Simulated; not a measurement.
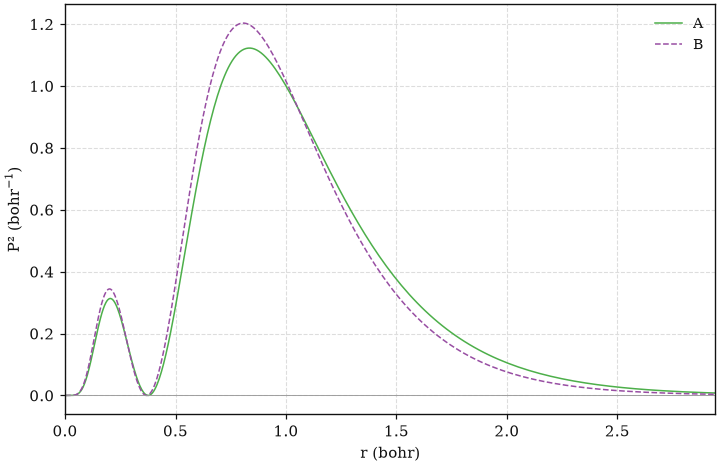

Two nuclei with the same 95 electrons, [Rn] 5f9, were computed: Es⁴⁺; Fm⁵⁺. Theory: scalar-relativistic Kohn-Sham, BLYP, spin-unpolarised, spherical densities, finite nucleus (computed with the in-house radial solver).

The plot shows P² of the 5f orbital in both runs (large components where relativistic).

Question: Assign A and B.

Answer: A is Es⁴⁺ (⟨r⟩ = 1.05 bohr, eigenvalue −50.0 eV); B is Fm⁵⁺ (⟨r⟩ = 0.992 bohr, eigenvalue −69.2 eV). The larger nuclear charge pulls the orbital in.

Two timed runs behind this needed 0.17 s of wall time each, on one thread (processor not recorded).
